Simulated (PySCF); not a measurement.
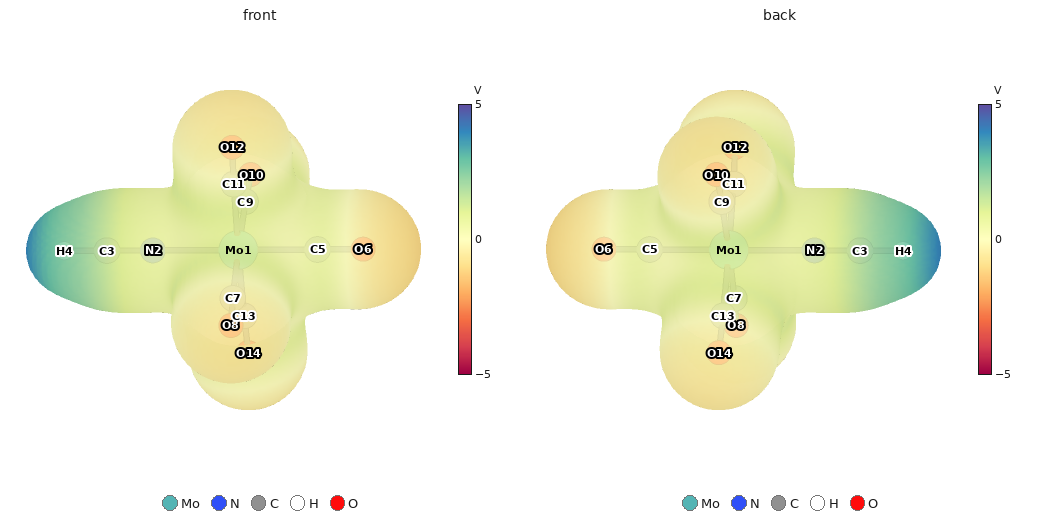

The picture shows: C6HMoNO5 (Mo(NCH)(CO)5). The molecular electrostatic potential painted on the density surface at 0.004 e/bohr³, seen from the front and from behind; the colour scale runs from red (negative) to blue (positive).

Geometry: PBE0-D3(BJ)/def2-SVP; core potentials replace the inner electrons of Mo.

Theory: PySCF 2.14.0, CAM-B3LYP/def2-SVPD, SCF density, gas phase, scalar-relativistic core potentials on the heavy atoms.

Input file:

```
{"job": {"kind": "uv", "xc": "CAM-B3LYP", "basis": "def2-SVPD", "ip": true, "nstates": 10}, "charge": 0, "multiplicity": 1}
Mo     0.000728    -0.001400    -0.311784
N     -0.003447    -0.009413     1.839790
C     -0.009576    -0.014473     2.994027
H     -0.017070    -0.019045     4.072889
C      0.001211     0.005188    -2.305861
O      0.000484     0.008914    -3.454533
C      2.048003    -0.016996    -0.331480
O      3.191121    -0.026240    -0.373311
C     -2.046666     0.012995    -0.334437
O     -3.189734     0.021279    -0.377372
C      0.015535     2.046221    -0.321088
O      0.023833     3.189683    -0.351454
C     -0.013146    -2.048648    -0.332288
O     -0.020706    -3.191876    -0.369877
```

Run with:

```sh
OMP_NUM_THREADS=1 python probes_run.py task.json out
```

### Where is the surface potential most negative and most positive?

The most negative region (about −1.1 V) lies over O6, the most positive (about +4.0 V) over H4. O6 is a likely acceptor of a hydrogen bond.

Time and hardware: the TDDFT CAM-B3LYP/def2-SVPD run behind this (14 atoms in its input) needed 18 min of wall time on one thread of AMD EPYC, with a peak memory of 1.8 GiB. The host was shared with other jobs, which can slow a run.
